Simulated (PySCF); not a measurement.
Input file:

```
{"job": {"kind": "inter", "xc": "wB97M-D3(BJ)", "basis": "def2-TZVPD", "pairs": true}, "charge": 0, "multiplicity": 1, "parts": [{"atoms": "0-1", "charge": 0, "multiplicity": 1}, {"atoms": "2-3", "charge": 0, "multiplicity": 1}, {"atoms": "4-5", "charge": 0, "multiplicity": 1}]}
C      0.537223    -0.494580     0.129123
O      0.628584     0.573492    -0.207215
F     -2.435033    -3.359802     1.261490
H     -1.506038    -3.403555     1.198108
F      0.185264    -3.165048     0.984518
H      0.339187    -2.281973     0.697538
```

Launched as:

```sh
OMP_NUM_THREADS=1 python cluster_run.py task.json out
```

Geometry: PBE0-D3(BJ)/def2-SVPD.

Method: PySCF, wB97M-D3(BJ)/def2-TZVPD, SCF density, gas phase.

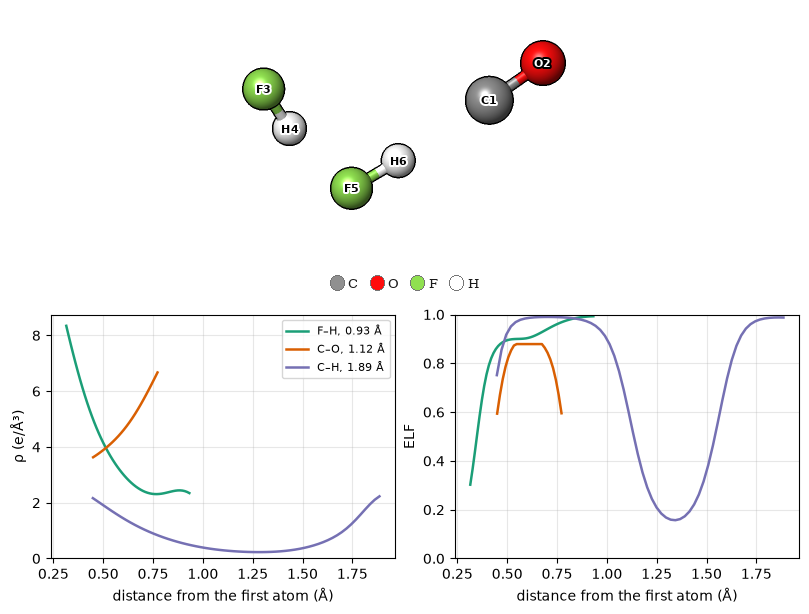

CO···HF···HF (SMILES [C-]#[O+].F.F). Total electron density and electron localisation function along straight lines between neighbouring atoms. The curves leave out the atomic cores. The structure is drawn too.

Q: Compare the contacts.

A: F–H (0.93 Å): ρ at the midpoint is about 4.7 e/Å³; the ELF climbs to about 1 towards the hydrogen, as it does in any bond to H (a covalent bond by its length).
C–O (1.12 Å): ρ at the midpoint is about 4.3 e/Å³; the ELF peaks at about 0.90 between the atoms: a multiple bond.
C1···H6 (1.89 Å): the density falls to about 0.23 e/Å³ on the way; the ELF dips to about 0.15 between them.

Time and hardware: the PySCF run behind this (6 atoms in its input) took 30 s of wall time on one thread of Arm Neoverse V2, with a peak memory of 0.59 GiB. The host was shared with other jobs.
